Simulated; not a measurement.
## Run report: SiH$_{2}$Cl$_{3}$F, molecular dynamics (part 1 of 5)

- system: SiH$_{2}$Cl$_{3}$F
- method: RKS PBE0/def2-SVP

It belongs to a series of runs on one base structure; here: dynamics from the highest image of the converged band. Figures and captions count atoms from 1; the log counts them from 0 in places.

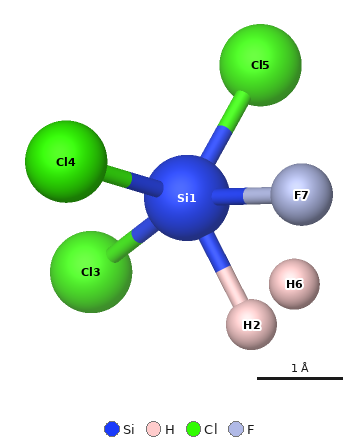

Figure 1. The input geometry (ball-and-stick view, seen at a tilt; atoms are numbered from 1 in the order of the input). Bond lengths as drawn: Cl–Si 2.04 to 2.08 Å, F–Si 1.88 Å and H–Si 1.68 Å.

**The input**
```yaml
crystal:
  periodic: [false, false, false]
  atoms:
    - { symbol: Si, position_ang: [-0.332877, -0.045926, -0.049689] }
    - { symbol: H, position_ang: [1.224304, -0.558136, -0.397091] }
    - { symbol: Cl, position_ang: [-0.888765, -1.595459, -1.324271] }
    - { symbol: Cl, position_ang: [-1.188208, -0.624322, 1.712612] }
    - { symbol: Cl, position_ang: [-1.125748, 1.575606, -1.007468] }
    - { symbol: H, position_ang: [1.418688, 0.196726, 0.207217] }
    - { symbol: F, position_ang: [0.892609, 1.05161, 0.858692] }
basis:
  gaussian: { orbitals: def2-SVP }
hamiltonian:
  xc: pbe0
md:
  timestep: 0.5
  n_steps: 200
  ensemble: nve
  temperature: 100.0
  initial_velocities: maxwell_boltzmann
  seed: 5108
```

Hardware: 2 threads of Arm Neoverse V2, 24 GiB of memory available, shared host.

Run as:
```bash
dft run input.yaml --threads 2 --pin off --max-ram 3072MiB --backend cpu --events-out ev --progress --plain --runs-dir out
```

**Output**
```
Engine: dft, aarch64-unknown-linux-gnu
Functional definition: PBE0
  parameter a = 0.25
  parameter kappa = 0.804
  parameter beta = 0.06672455060314922
  exchange = (1 - a)*pbe_x(kappa = kappa, mu = beta*pi^2/3) + a*exact_x
  correlation = pbe_c(beta = beta)
941 factors; integrals over basis functions are off by at most 2.6e-4 eV
mean field evaluation 1: about -48161.4546 eV, gradient 2.9e1 eV
mean field evaluation 2: about -48159.2488 eV, gradient 4.7e1 eV
mean field evaluation 4: about -48162.9819 eV, gradient 1.3e0 eV
mean field evaluation 8: about -48162.9844 eV, gradient 1.2e-2 eV
mean field -48162.98441035 eV, -1769.9570310371 hartree, gradient 2.4e-5 eV, S^2 0.000000; 0 other end points of the search recorded, 0 dependent functions left out
the calculation of the forces begins
reference -48162.98443076 eV, -1769.9570317870 hartree; 38, 38 occupied and 58, 58 virtual orbitals, 941 factors
md step     0: t =     0.00 fs  T =   100.0 K  F+E_penalty+E_count = -48162.98441035 eV  E_kin = 0.064630 eV  conserved = -48162.91978035 eV  (23 SCF iters)
these checks for a lower state are left out or cut short: starts, cluster_reference, orbital_swaps, neighbouring_geometries, increment
941 factors; integrals over basis functions are off by at most 2.7e-4 eV
mean field evaluation 16: about -48162.9839 eV, gradient 2.9e-1 eV
mean field -48162.98412090 eV, -1769.9570203998 hartree, gradient 2.4e-5 eV, S^2 0.000000; 0 other end points of the search recorded, 0 dependent functions left out
the calculation of the forces begins
reference -48162.98414131 eV, -1769.9570211499 hartree; 38, 38 occupied and 58, 58 virtual orbitals, 941 factors
md step     1: t =     0.50 fs  T =    99.6 K  F+E_penalty+E_count = -48162.98412090 eV  E_kin = 0.064342 eV  conserved = -48162.91977895 eV  (22 SCF iters)
[... from here on the SCF iterations and repeated set-up lines of each step are left out, up to the last step ...]
md step     2: t =     1.00 fs  T =    98.3 K  F+E_penalty+E_count = -48162.98329855 eV  E_kin = 0.063524 eV  conserved = -48162.91977463 eV  (22 SCF iters)
md step     3: t =     1.50 fs  T =    96.3 K  F+E_penalty+E_count = -48162.98201168 eV  E_kin = 0.062244 eV  conserved = -48162.91976805 eV  (22 SCF iters)
md step     4: t =     2.00 fs  T =    93.8 K  F+E_penalty+E_count = -48162.98036256 eV  E_kin = 0.060602 eV  conserved = -48162.91976032 eV  (22 SCF iters)
md step     5: t =     2.50 fs  T =    90.9 K  F+E_penalty+E_count = -48162.97847392 eV  E_kin = 0.058722 eV  conserved = -48162.91975217 eV  (22 SCF iters)
md step     6: t =     3.00 fs  T =    87.8 K  F+E_penalty+E_count = -48162.97647477 eV  E_kin = 0.056730 eV  conserved = -48162.91974459 eV  (22 SCF iters)
md step     7: t =     3.50 fs  T =    84.7 K  F+E_penalty+E_count = -48162.97448516 eV  E_kin = 0.054747 eV  conserved = -48162.91973840 eV  (22 SCF iters)
md step     8: t =     4.00 fs  T =    81.8 K  F+E_penalty+E_count = -48162.97260287 eV  E_kin = 0.052869 eV  conserved = -48162.91973425 eV  (23 SCF iters)
md step     9: t =     4.50 fs  T =    79.2 K  F+E_penalty+E_count = -48162.97089335 eV  E_kin = 0.051161 eV  conserved = -48162.91973249 eV  (23 SCF iters)
md step    10: t =     5.00 fs  T =    76.8 K  F+E_penalty+E_count = -48162.96938414 eV  E_kin = 0.049651 eV  conserved = -48162.91973317 eV  (23 SCF iters)
md step    11: t =     5.50 fs  T =    74.8 K  F+E_penalty+E_count = -48162.96806453 eV  E_kin = 0.048329 eV  conserved = -48162.91973597 eV  (23 SCF iters)
md step    12: t =     6.00 fs  T =    73.0 K  F+E_penalty+E_count = -48162.96689073 eV  E_kin = 0.047150 eV  conserved = -48162.91974025 eV  (23 SCF iters)
md step    13: t =     6.50 fs  T =    71.3 K  F+E_penalty+E_count = -48162.96579634 eV  E_kin = 0.046051 eV  conserved = -48162.91974501 eV  (22 SCF iters)
md step    14: t =     7.00 fs  T =    69.6 K  F+E_penalty+E_count = -48162.96470755 eV  E_kin = 0.044958 eV  conserved = -48162.91974932 eV  (22 SCF iters)
md step    15: t =     7.50 fs  T =    67.8 K  F+E_penalty+E_count = -48162.96356020 eV  E_kin = 0.043808 eV  conserved = -48162.91975194 eV  (22 SCF iters)
md step    16: t =     8.00 fs  T =    65.9 K  F+E_penalty+E_count = -48162.96231797 eV  E_kin = 0.042566 eV  conserved = -48162.91975193 eV  (22 SCF iters)
md step    17: t =     8.50 fs  T =    63.8 K  F+E_penalty+E_count = -48162.96098689 eV  E_kin = 0.041238 eV  conserved = -48162.91974875 eV  (22 SCF iters)
md step    18: t =     9.00 fs  T =    61.7 K  F+E_penalty+E_count = -48162.95962326 eV  E_kin = 0.039881 eV  conserved = -48162.91974249 eV  (22 SCF iters)
md step    19: t =     9.50 fs  T =    59.7 K  F+E_penalty+E_count = -48162.95833126 eV  E_kin = 0.038598 eV  conserved = -48162.91973367 eV  (22 SCF iters)
md step    20: t =    10.00 fs  T =    58.1 K  F+E_penalty+E_count = -48162.95725068 eV  E_kin = 0.037526 eV  conserved = -48162.91972430 eV  (25 SCF iters)
md step    21: t =    10.50 fs  T =    57.0 K  F+E_penalty+E_count = -48162.95653169 eV  E_kin = 0.036816 eV  conserved = -48162.91971602 eV  (22 SCF iters)
md step    22: t =    11.00 fs  T =    56.6 K  F+E_penalty+E_count = -48162.95630648 eV  E_kin = 0.036596 eV  conserved = -48162.91971053 eV  (22 SCF iters)
md step    23: t =    11.50 fs  T =    57.2 K  F+E_penalty+E_count = -48162.95666171 eV  E_kin = 0.036953 eV  conserved = -48162.91970903 eV  (22 SCF iters)
md step    24: t =    12.00 fs  T =    58.7 K  F+E_penalty+E_count = -48162.95762088 eV  E_kin = 0.037909 eV  conserved = -48162.91971161 eV  (22 SCF iters)
md step    25: t =    12.50 fs  T =    61.0 K  F+E_penalty+E_count = -48162.95914316 eV  E_kin = 0.039426 eV  conserved = -48162.91971721 eV  (22 SCF iters)
md step    26: t =    13.00 fs  T =    64.1 K  F+E_penalty+E_count = -48162.96114037 eV  E_kin = 0.041417 eV  conserved = -48162.91972382 eV  (22 SCF iters)
md step    27: t =    13.50 fs  T =    67.7 K  F+E_penalty+E_count = -48162.96350865 eV  E_kin = 0.043780 eV  conserved = -48162.91972898 eV  (22 SCF iters)
md step    28: t =    14.00 fs  T =    71.9 K  F+E_penalty+E_count = -48162.96616695 eV  E_kin = 0.046437 eV  conserved = -48162.91973025 eV  (22 SCF iters)
md step    29: t =    14.50 fs  T =    76.4 K  F+E_penalty+E_count = -48162.96909400 eV  E_kin = 0.049368 eV  conserved = -48162.91972625 eV  (22 SCF iters)
md step    30: t =    15.00 fs  T =    81.4 K  F+E_penalty+E_count = -48162.97235334 eV  E_kin = 0.052637 eV  conserved = -48162.91971623 eV  (22 SCF iters)
md step    31: t =    15.50 fs  T =    87.3 K  F+E_penalty+E_count = -48162.97610434 eV  E_kin = 0.056404 eV  conserved = -48162.91970053 eV  (24 SCF iters)
md step    32: t =    16.00 fs  T =    94.3 K  F+E_penalty+E_count = -48162.98059585 eV  E_kin = 0.060915 eV  conserved = -48162.91968058 eV  (25 SCF iters)
md step    33: t =    16.50 fs  T =   102.9 K  F+E_penalty+E_count = -48162.98614433 eV  E_kin = 0.066486 eV  conserved = -48162.91965858 eV  (25 SCF iters)
md step    34: t =    17.00 fs  T =   113.7 K  F+E_penalty+E_count = -48162.99309944 eV  E_kin = 0.073462 eV  conserved = -48162.91963735 eV  (25 SCF iters)
md step    35: t =    17.50 fs  T =   127.2 K  F+E_penalty+E_count = -48163.00180074 eV  E_kin = 0.082181 eV  conserved = -48162.91962010 eV  (25 SCF iters)
md step    36: t =    18.00 fs  T =   143.8 K  F+E_penalty+E_count = -48163.01252973 eV  E_kin = 0.092920 eV  conserved = -48162.91961010 eV  (30 SCF iters)
md step    37: t =    18.50 fs  T =   163.8 K  F+E_penalty+E_count = -48163.02546339 eV  E_kin = 0.105853 eV  conserved = -48162.91961019 eV  (30 SCF iters)
md step    38: t =    19.00 fs  T =   187.2 K  F+E_penalty+E_count = -48163.04063854 eV  E_kin = 0.121017 eV  conserved = -48162.91962149 eV  (30 SCF iters)
md step    39: t =    19.50 fs  T =   214.0 K  F+E_penalty+E_count = -48163.05794283 eV  E_kin = 0.138301 eV  conserved = -48162.91964182 eV  (30 SCF iters)
md step    40: t =    20.00 fs  T =   243.7 K  F+E_penalty+E_count = -48163.07715363 eV  E_kin = 0.157488 eV  conserved = -48162.91966541 eV  (30 SCF iters)
md step    41: t =    20.50 fs  T =   276.0 K  F+E_penalty+E_count = -48163.09803902 eV  E_kin = 0.178358 eV  conserved = -48162.91968151 eV  (27 SCF iters)
md step    42: t =    21.00 fs  T =   310.8 K  F+E_penalty+E_count = -48163.12052198 eV  E_kin = 0.200844 eV  conserved = -48162.91967787 eV  (29 SCF iters)
md step    43: t =    21.50 fs  T =   348.5 K  F+E_penalty+E_count = -48163.14485655 eV  E_kin = 0.225209 eV  conserved = -48162.91964721 eV  (29 SCF iters)
md step    44: t =    22.00 fs  T =   390.1 K  F+E_penalty+E_count = -48163.17171168 eV  E_kin = 0.252115 eV  conserved = -48162.91959628 eV  (29 SCF iters)
md step    45: t =    22.50 fs  T =   437.1 K  F+E_penalty+E_count = -48163.20203626 eV  E_kin = 0.282487 eV  conserved = -48162.91954933 eV  (29 SCF iters)
md step    46: t =    23.00 fs  T =   490.7 K  F+E_penalty+E_count = -48163.23666711 eV  E_kin = 0.317128 eV  conserved = -48162.91953879 eV  (29 SCF iters)
md step    47: t =    23.50 fs  T =   551.2 K  F+E_penalty+E_count = -48163.27583359 eV  E_kin = 0.356249 eV  conserved = -48162.91958443 eV  (29 SCF iters)
md step    48: t =    24.00 fs  T =   617.7 K  F+E_penalty+E_count = -48163.31887321 eV  E_kin = 0.399198 eV  conserved = -48162.91967527 eV  (24 SCF iters)
md step    49: t =    24.50 fs  T =   688.0 K  F+E_penalty+E_count = -48163.36440906 eV  E_kin = 0.444635 eV  conserved = -48162.91977414 eV  (24 SCF iters)
md step    50: t =    25.00 fs  T =   759.8 K  F+E_penalty+E_count = -48163.41092762 eV  E_kin = 0.491088 eV  conserved = -48162.91983984 eV  (24 SCF iters)
md step    51: t =    25.50 fs  T =   831.8 K  F+E_penalty+E_count = -48163.45741339 eV  E_kin = 0.537561 eV  conserved = -48162.91985272 eV  (24 SCF iters)
md step    52: t =    26.00 fs  T =   903.4 K  F+E_penalty+E_count = -48163.50366571 eV  E_kin = 0.583843 eV  conserved = -48162.91982252 eV  (24 SCF iters)
md step    53: t =    26.50 fs  T =   975.4 K  F+E_penalty+E_count = -48163.55015861 eV  E_kin = 0.630378 eV  conserved = -48162.91978104 eV  (25 SCF iters)
md step    54: t =    27.00 fs  T =  1048.7 K  F+E_penalty+E_count = -48163.59755746 eV  E_kin = 0.677792 eV  conserved = -48162.91976513 eV  (24 SCF iters)
md step    55: t =    27.50 fs  T =  1123.9 K  F+E_penalty+E_count = -48163.64614783 eV  E_kin = 0.726347 eV  conserved = -48162.91980111 eV  (25 SCF iters)
md step    56: t =    28.00 fs  T =  1200.0 K  F+E_penalty+E_count = -48163.69543205 eV  E_kin = 0.775540 eV  conserved = -48162.91989204 eV  (24 SCF iters)
md step    57: t =    28.50 fs  T =  1275.1 K  F+E_penalty+E_count = -48163.74408803 eV  E_kin = 0.824075 eV  conserved = -48162.92001286 eV  (24 SCF iters)
md step    58: t =    29.00 fs  T =  1346.5 K  F+E_penalty+E_count = -48163.79036888 eV  E_kin = 0.870253 eV  conserved = -48162.92011546 eV  (25 SCF iters)
md step    59: t =    29.50 fs  T =  1412.2 K  F+E_penalty+E_count = -48163.83284277 eV  E_kin = 0.912692 eV  conserved = -48162.92015046 eV  (24 SCF iters)
md step    60: t =    30.00 fs  T =  1471.5 K  F+E_penalty+E_count = -48163.87111792 eV  E_kin = 0.951014 eV  conserved = -48162.92010348 eV  (24 SCF iters)
md step    61: t =    30.50 fs  T =  1525.6 K  F+E_penalty+E_count = -48163.90601870 eV  E_kin = 0.986000 eV  conserved = -48162.92001866 eV  (24 SCF iters)
md step    62: t =    31.00 fs  T =  1576.5 K  F+E_penalty+E_count = -48163.93888508 eV  E_kin = 1.018905 eV  conserved = -48162.91998015 eV  (24 SCF iters)
md step    63: t =    31.50 fs  T =  1625.1 K  F+E_penalty+E_count = -48163.97032970 eV  E_kin = 1.050287 eV  conserved = -48162.92004267 eV  (25 SCF iters)
md step    64: t =    32.00 fs  T =  1669.9 K  F+E_penalty+E_count = -48163.99943768 eV  E_kin = 1.079256 eV  conserved = -48162.92018175 eV  (24 SCF iters)
md step    65: t =    32.50 fs  T =  1707.9 K  F+E_penalty+E_count = -48164.02414274 eV  E_kin = 1.103829 eV  conserved = -48162.92031325 eV  (24 SCF iters)
md step    66: t =    33.00 fs  T =  1736.2 K  F+E_penalty+E_count = -48164.04249060 eV  E_kin = 1.122127 eV  conserved = -48162.92036368 eV  (24 SCF iters)
md step    67: t =    33.50 fs  T =  1753.7 K  F+E_penalty+E_count = -48164.05376635 eV  E_kin = 1.133448 eV  conserved = -48162.92031803 eV  (25 SCF iters)
md step    68: t =    34.00 fs  T =  1761.6 K  F+E_penalty+E_count = -48164.05874594 eV  E_kin = 1.138530 eV  conserved = -48162.92021586 eV  (24 SCF iters)
md step    69: t =    34.50 fs  T =  1762.3 K  F+E_penalty+E_count = -48164.05910532 eV  E_kin = 1.138989 eV  conserved = -48162.92011620 eV  (24 SCF iters)
md step    70: t =    35.00 fs  T =  1758.4 K  F+E_penalty+E_count = -48164.05650538 eV  E_kin = 1.136441 eV  conserved = -48162.92006421 eV  (24 SCF iters)
md step    71: t =    35.50 fs  T =  1751.2 K  F+E_penalty+E_count = -48164.05187293 eV  E_kin = 1.131800 eV  conserved = -48162.92007296 eV  (24 SCF iters)
md step    72: t =    36.00 fs  T =  1740.8 K  F+E_penalty+E_count = -48164.04518049 eV  E_kin = 1.125060 eV  conserved = -48162.92012001 eV  (24 SCF iters)
md step    73: t =    36.50 fs  T =  1726.2 K  F+E_penalty+E_count = -48164.03580222 eV  E_kin = 1.115649 eV  conserved = -48162.92015341 eV  (23 SCF iters)
md step    74: t =    37.00 fs  T =  1707.0 K  F+E_penalty+E_count = -48164.02332837 eV  E_kin = 1.103215 eV  conserved = -48162.92011375 eV  (23 SCF iters)
md step    75: t =    37.50 fs  T =  1684.2 K  F+E_penalty+E_count = -48164.00847524 eV  E_kin = 1.088504 eV  conserved = -48162.91997083 eV  (23 SCF iters)
md step    76: t =    38.00 fs  T =  1661.4 K  F+E_penalty+E_count = -48163.99351919 eV  E_kin = 1.073760 eV  conserved = -48162.91975872 eV  (23 SCF iters)
md step    77: t =    38.50 fs  T =  1643.5 K  F+E_penalty+E_count = -48163.98176126 eV  E_kin = 1.062194 eV  conserved = -48162.91956741 eV  (23 SCF iters)
md step    78: t =    39.00 fs  T =  1635.0 K  F+E_penalty+E_count = -48163.97616424 eV  E_kin = 1.056682 eV  conserved = -48162.91948175 eV  (23 SCF iters)
md step    79: t =    39.50 fs  T =  1637.9 K  F+E_penalty+E_count = -48163.97810084 eV  E_kin = 1.058591 eV  conserved = -48162.91950969 eV  (23 SCF iters)
md step    80: t =    40.00 fs  T =  1651.9 K  F+E_penalty+E_count = -48163.98723473 eV  E_kin = 1.067655 eV  conserved = -48162.91957999 eV  (23 SCF iters)
md step    81: t =    40.50 fs  T =  1675.6 K  F+E_penalty+E_count = -48164.00256734 eV  E_kin = 1.082955 eV  conserved = -48162.91961206 eV  (29 SCF iters)
md step    82: t =    41.00 fs  T =  1708.3 K  F+E_penalty+E_count = -48164.02366293 eV  E_kin = 1.104087 eV  conserved = -48162.91957608 eV  (29 SCF iters)
md step    83: t =    41.50 fs  T =  1750.9 K  F+E_penalty+E_count = -48164.05110893 eV  E_kin = 1.131605 eV  conserved = -48162.91950430 eV  (30 SCF iters)
md step    84: t =    42.00 fs  T =  1805.0 K  F+E_penalty+E_count = -48164.08603879 eV  E_kin = 1.166582 eV  conserved = -48162.91945697 eV  (24 SCF iters)
md step    85: t =    42.50 fs  T =  1871.8 K  F+E_penalty+E_count = -48164.12920034 eV  E_kin = 1.209715 eV  conserved = -48162.91948505 eV  (29 SCF iters)
md step    86: t =    43.00 fs  T =  1950.4 K  F+E_penalty+E_count = -48164.18015049 eV  E_kin = 1.260543 eV  conserved = -48162.91960701 eV  (29 SCF iters)
md step    87: t =    43.50 fs  T =  2038.0 K  F+E_penalty+E_count = -48164.23695432 eV  E_kin = 1.317152 eV  conserved = -48162.91980206 eV  (29 SCF iters)
md step    88: t =    44.00 fs  T =  2129.8 K  F+E_penalty+E_count = -48164.29651816 eV  E_kin = 1.376504 eV  conserved = -48162.92001421 eV  (29 SCF iters)
md step    89: t =    44.50 fs  T =  2220.8 K  F+E_penalty+E_count = -48164.35547260 eV  E_kin = 1.435300 eV  conserved = -48162.92017225 eV  (29 SCF iters)
md step    90: t =    45.00 fs  T =  2307.0 K  F+E_penalty+E_count = -48164.41127164 eV  E_kin = 1.491043 eV  conserved = -48162.92022836 eV  (29 SCF iters)
md step    91: t =    45.50 fs  T =  2387.0 K  F+E_penalty+E_count = -48164.46292455 eV  E_kin = 1.542732 eV  conserved = -48162.92019284 eV  (29 SCF iters)
md step    92: t =    46.00 fs  T =  2461.2 K  F+E_penalty+E_count = -48164.51080832 eV  E_kin = 1.590665 eV  conserved = -48162.92014375 eV  (29 SCF iters)
md step    93: t =    46.50 fs  T =  2530.3 K  F+E_penalty+E_count = -48164.55551143 eV  E_kin = 1.635344 eV  conserved = -48162.92016736 eV  (29 SCF iters)
md step    94: t =    47.00 fs  T =  2593.6 K  F+E_penalty+E_count = -48164.59655630 eV  E_kin = 1.676273 eV  conserved = -48162.92028337 eV  (29 SCF iters)
md step    95: t =    47.50 fs  T =  2648.4 K  F+E_penalty+E_count = -48164.63211146 eV  E_kin = 1.711686 eV  conserved = -48162.92042580 eV  (29 SCF iters)
md step    96: t =    48.00 fs  T =  2691.4 K  F+E_penalty+E_count = -48164.65996792 eV  E_kin = 1.739465 eV  conserved = -48162.92050311 eV  (29 SCF iters)
md step    97: t =    48.50 fs  T =  2720.8 K  F+E_penalty+E_count = -48164.67890846 eV  E_kin = 1.758438 eV  conserved = -48162.92047060 eV  (29 SCF iters)
md step    98: t =    49.00 fs  T =  2737.2 K  F+E_penalty+E_count = -48164.68938884 eV  E_kin = 1.769036 eV  conserved = -48162.92035302 eV  (29 SCF iters)
md step    99: t =    49.50 fs  T =  2743.3 K  F+E_penalty+E_count = -48164.69318233 eV  E_kin = 1.772968 eV  conserved = -48162.92021409 eV  (29 SCF iters)
md step   100: t =    50.00 fs  T =  2742.2 K  F+E_penalty+E_count = -48164.69240788 eV  E_kin = 1.772292 eV  conserved = -48162.92011548 eV  (29 SCF iters)
md step   101: t =    50.50 fs  T =  2736.3 K  F+E_penalty+E_count = -48164.68856570 eV  E_kin = 1.768477 eV  conserved = -48162.92008913 eV  (24 SCF iters)
md step   102: t =    51.00 fs  T =  2726.1 K  F+E_penalty+E_count = -48164.68202005 eV  E_kin = 1.761891 eV  conserved = -48162.92012880 eV  (30 SCF iters)
md step   103: t =    51.50 fs  T =  2710.7 K  F+E_penalty+E_count = -48164.67210368 eV  E_kin = 1.751913 eV  conserved = -48162.92019110 eV  (30 SCF iters)
md step   104: t =    52.00 fs  T =  2688.5 K  F+E_penalty+E_count = -48164.65780804 eV  E_kin = 1.737596 eV  conserved = -48162.92021217 eV  (31 SCF iters)
md step   105: t =    52.50 fs  T =  2659.2 K  F+E_penalty+E_count = -48164.63877561 eV  E_kin = 1.718633 eV  conserved = -48162.92014229 eV  (24 SCF iters)
md step   106: t =    53.00 fs  T =  2624.3 K  F+E_penalty+E_count = -48164.61604892 eV  E_kin = 1.696063 eV  conserved = -48162.91998609 eV  (24 SCF iters)
md step   107: t =    53.50 fs  T =  2587.3 K  F+E_penalty+E_count = -48164.59196926 eV  E_kin = 1.672151 eV  conserved = -48162.91981792 eV  (24 SCF iters)
md step   108: t =    54.00 fs  T =  2552.0 K  F+E_penalty+E_count = -48164.56905970 eV  E_kin = 1.649327 eV  conserved = -48162.91973231 eV  (32 SCF iters)
md step   109: t =    54.50 fs  T =  2520.3 K  F+E_penalty+E_count = -48164.54862425 eV  E_kin = 1.628860 eV  conserved = -48162.91976430 eV  (31 SCF iters)
md step   110: t =    55.00 fs  T =  2491.7 K  F+E_penalty+E_count = -48164.53023340 eV  E_kin = 1.610377 eV  conserved = -48162.91985628 eV  (32 SCF iters)
md step   111: t =    55.50 fs  T =  2464.3 K  F+E_penalty+E_count = -48164.51256416 eV  E_kin = 1.592651 eV  conserved = -48162.91991286 eV  (24 SCF iters)
md step   112: t =    56.00 fs  T =  2436.9 K  F+E_penalty+E_count = -48164.49482541 eV  E_kin = 1.574949 eV  conserved = -48162.91987686 eV  (25 SCF iters)
```

The PBE0/def2-SVP dynamics run behind this (7 atoms in its input) took 5.9 min of wall time on 2 threads of Arm Neoverse V2. The machine was shared, so the time is rough. The program was a development build.
